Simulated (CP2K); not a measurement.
# AlO (oxoaluminum): U-revPBE-D3(BJ)/TZV2P-MOLOPT-PBE-GTH (core potential)

Aim: the vertical ionisation energy of AlO (oxoaluminum) at U-revPBE-D3(BJ)/TZV2P-MOLOPT-PBE-GTH (core potential), from 2 runs. 

Program for the calculation: CP2K 2026.2.

3 further runs of the same task are left out: 1 that didn't finish, 2 set aside as unsound or not needed.

## (1) Starting point

AlO: 2 atoms, total charge 0, spin state doublet. As SMILES, `[O]=[Al]`. Geometry: relaxed at PBE0-D4/def2-TZVP.

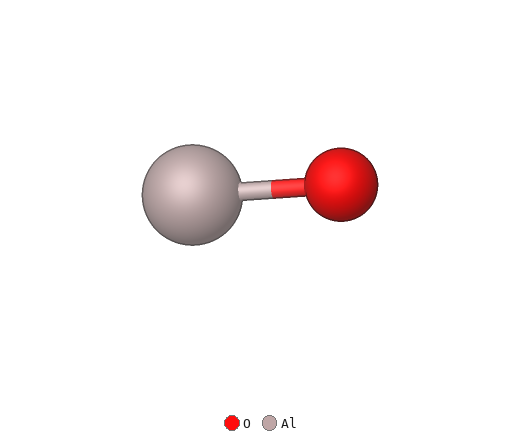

Viewed from a chosen angle; oxygen red, aluminium light grey.

## (2) The energy at U-revPBE-D3(BJ)/TZV2P-MOLOPT-PBE-GTH (core potential)

File molecule.xyz:

```xyz
2

O      0.000000     0.000000    -0.024920
Al     0.000000     0.000000     1.594970
```

File run.inp:

```
&GLOBAL
    PROJECT run
    RUN_TYPE ENERGY
    PRINT_LEVEL MEDIUM
&END GLOBAL

&FORCE_EVAL
    METHOD Quickstep
    &DFT
        BASIS_SET_FILE_NAME BASIS_MOLOPT_UZH
        POTENTIAL_FILE_NAME POTENTIAL_UZH
        CHARGE 0
        MULTIPLICITY 2
        LSD T
        # Quickstep
        &QS
            METHOD GPW
            EPS_DEFAULT 1.0E-10
        &END QS
        &MGRID
            CUTOFF 400
            REL_CUTOFF 50
            NGRIDS 4
        &END MGRID
        # no periodic images
        &POISSON
            PERIODIC NONE
            POISSON_SOLVER MULTIPOLE
        &END POISSON
        &SCF
            SCF_GUESS ATOMIC
            EPS_SCF 1.0E-06
            MAX_SCF 40
            &OT ON
                MINIMIZER DIIS
                PRECONDITIONER FULL_SINGLE_INVERSE
            &END OT
            &OUTER_SCF
                EPS_SCF 1.0E-06
                MAX_SCF 10
            &END OUTER_SCF
        &END SCF
        &XC
            &XC_FUNCTIONAL
                &PBE
                    PARAMETRIZATION REVPBE
                &END PBE
            &END XC_FUNCTIONAL
            &VDW_POTENTIAL
                POTENTIAL_TYPE PAIR_POTENTIAL
                &PAIR_POTENTIAL
                    TYPE DFTD3(BJ)
                    PARAMETER_FILE_NAME dftd3.dat
                    REFERENCE_FUNCTIONAL revPBE
                    R_CUTOFF 15
                &END PAIR_POTENTIAL
            &END VDW_POTENTIAL
        &END XC
        &PRINT
            &MOMENTS
                PERIODIC F
                REFERENCE COM
                MAX_MOMENT 1
            &END MOMENTS
            &MO_CUBES
                NLUMO 1
                NHOMO -1
                WRITE_CUBE F
            &END MO_CUBES
            &HIRSHFELD OFF
            &END HIRSHFELD
        &END PRINT
    &END DFT
    &SUBSYS
        # box in angstrom
        &CELL
            ABC [angstrom] 7 7 8.6
            PERIODIC NONE
        &END CELL
        &TOPOLOGY
            COORD_FILE_NAME molecule.xyz
            COORD_FILE_FORMAT XYZ
            &CENTER_COORDINATES
            &END CENTER_COORDINATES
        &END TOPOLOGY
        &KIND O
            BASIS_SET TZV2P-MOLOPT-PBE-GTH-q6
            POTENTIAL GTH-PBE-q6
        &END KIND
        &KIND Al
            BASIS_SET TZV2P-MOLOPT-PBE-GTH-q3
            POTENTIAL GTH-PBE-q3
        &END KIND
    &END SUBSYS
&END FORCE_EVAL
```

The run is started by

```console
OMP_NUM_THREADS=1 cp2k.psmp -i run.inp > run.out 2>&1
```

The log of the run:

```text
CP2K| version string:                                       CP2K version 2026.2
[...]
 GLOBAL| Method name                                                        CP2K
[...]
 GLOBAL| Run type                                                         ENERGY
[...]
 DFT| Spin unrestricted (spin-polarized) Kohn-Sham calculation               UKS
 DFT| Multiplicity                                                             2
[...]
 DFT| Charge                                                                   0
[...]
 FUNCTIONAL| PBE:
[...]
 QS| Method:                                                                 GPW
[...]
 QS| Density cutoff [a.u.]:                                                200.0
[...]
 QS| Relative density cutoff [a.u.]:                                        25.0
[...]
                             - Atoms:                                          2
[...]
                             - Spherical basis functions:                     58
[...]
 Number of electrons:                                                          5
[...]
     1 OT DIIS     0.80E-01    0.8     0.09225132       -17.3777239850 -1.74E+01
[...]
     5 OT DIIS     0.80E-01    0.8     0.00000095       -18.0339176395 -1.18E-10
  *** SCF run converged in     5 steps ***
[...]
  Overlap energy of the core charge distribution:               0.00000001333536
  Self energy of the core charge distribution:                -47.18344162879783
  Core Hamiltonian energy:                                     12.84971741430332
  Hartree energy:                                              20.49509736886801
  Exchange-correlation energy:                                 -4.19364033256650
  Dispersion energy:                                           -0.00165047468514
  Total energy:                                               -18.03391763954278
[...]
                     Mulliken Population Analysis
 #  Atom  Element  Kind  Atomic population (alpha,beta) Net charge  Spin moment
       1     O        1         3.492250     3.093010    -0.585260     0.399239
       2     Al       2         1.507750     0.906990     0.585260     0.600761
 # Total charge and spin        5.000000     4.000000    -0.000000     1.000000
[...]
  Dipole moment [Debye]
    X= -0.3642621E-04 Y=  0.4705577E-04 Z=  0.4000822E+01  Total=      4.0008219
[...]
 HOMO - LUMO gap [eV] :    1.321626
 ENERGY| Total FORCE_EVAL ( QS ) energy [hartree]            -18.033917639542782
[...]
```

It took 37 s on 1 thread of Arm Neoverse V2, shared host; peak memory 0.55 GiB.

## (3) The singlet cation, same level

molecule.xyz is that of step 2.

Edit run.inp of step 2 so:

```diff
@@ -1,3 +1,3 @@
 &GLOBAL
-    PROJECT run
+    PROJECT_NAME run
     RUN_TYPE ENERGY
@@ -5,5 +5,4 @@
 &END GLOBAL
-
 &FORCE_EVAL
-    METHOD Quickstep
+    METHOD QS
     &DFT
@@ -11,5 +10,4 @@
         POTENTIAL_FILE_NAME POTENTIAL_UZH
-        CHARGE 0
-        MULTIPLICITY 2
-        LSD T
+        CHARGE 1
+        MULTIPLICITY 1
         # Quickstep
@@ -24,3 +22,3 @@
         &END MGRID
-        # no periodic images
+        # cluster boundary conditions
         &POISSON
@@ -29,2 +27,3 @@
         &END POISSON
+        # self-consistent field
         &SCF
@@ -39,3 +38,3 @@
                 EPS_SCF 1.0E-06
-                MAX_SCF 10
+                MAX_SCF 5
             &END OUTER_SCF
@@ -58,2 +57,3 @@
         &END XC
+        # extra output
         &PRINT
@@ -65,3 +65,3 @@
             &MO_CUBES
-                NLUMO 1
+                NLUMO 5
                 NHOMO -1
@@ -73,4 +73,4 @@
     &END DFT
+    # atoms, cell and kinds
     &SUBSYS
-        # box in angstrom
         &CELL
```

The run is started by

```console
OMP_NUM_THREADS=1 cp2k.psmp -i run.inp -o run.out
```

The log of the run:

```text
CP2K| version string:                                       CP2K version 2026.2
[...]
 GLOBAL| Method name                                                        CP2K
[...]
 GLOBAL| Run type                                                         ENERGY
[...]
 DFT| Spin restricted Kohn-Sham (RKS) calculation                            RKS
 DFT| Multiplicity                                                             1
[...]
 DFT| Charge                                                                   1
[...]
 FUNCTIONAL| PBE:
[...]
 QS| Method:                                                                 GPW
[...]
 QS| Density cutoff [a.u.]:                                                200.0
[...]
 QS| Relative density cutoff [a.u.]:                                        25.0
[...]
                             - Atoms:                                          2
[...]
                             - Spherical basis functions:                     58
[...]
 Number of electrons:                                                          8
[...]
     1 OT DIIS     0.80E-01    0.5     0.16047361       -17.3579977422 -1.74E+01
[...]
    27 OT DIIS     0.80E-01    0.5     0.00000061       -17.6606608784 -4.32E-11
  *** SCF run converged in    27 steps ***
[...]
  Overlap energy of the core charge distribution:               0.00000001333536
  Self energy of the core charge distribution:                -47.18344162879783
  Core Hamiltonian energy:                                     12.50943989291760
  Hartree energy:                                              20.93335278320526
  Exchange-correlation energy:                                 -3.91836146436508
  Dispersion energy:                                           -0.00165047468514
  Total energy:                                               -17.66066087838982
[...]
                     Mulliken Population Analysis
 #  Atom  Element  Kind  Atomic population                           Net charge
       1     O        1          6.308064                             -0.308064
       2     Al       2          1.691936                              1.308064
 # Total charge                              8.000000                  1.000000
[...]
  Dipole moment [Debye]
    X=  0.3437012E-05 Y=  0.8436868E-05 Z=  0.6801614E+01  Total=      6.8016144
[...]
 HOMO - LUMO gap [eV] :    0.293651
 ENERGY| Total FORCE_EVAL ( QS ) energy [hartree]            -17.660660878389823
[...]
```

It took 14 s on 1 thread of Arm Neoverse V2, shared host; peak memory 0.45 GiB.

## (4) What came out

At U-revPBE-D3(BJ)/TZV2P-MOLOPT-PBE-GTH (core potential):

| quantity | value |
| --- | --- |
| doublet AlO: total energy | -18.03392 Eh |
| doublet AlO: dipole moment | 4.00 D |
| doublet AlO: HOMO energy (highest over α and β) | -6.34 eV |
| doublet AlO: LUMO energy (lowest over α and β) | -5.02 eV |
| doublet AlO: dispersion energy | -4.33 kJ/mol |
| doublet AlO: ⟨S²⟩ | 0.757 |
| singlet cation: total energy | -17.66066 Eh |
| singlet cation: HOMO energy | -13.98 eV |
| singlet cation: LUMO energy | -13.69 eV |
| singlet cation: HOMO–LUMO gap | 0.29 eV |
| singlet cation: dispersion energy | -4.33 kJ/mol |
| vertical ionisation energy (to the singlet cation) | 10.157 eV |

**Reading.** Removing an electron at fixed nuclei costs 10.16 eV (234 kcal/mol). Only the singlet of the ionised species was computed; a triplet could lie lower.
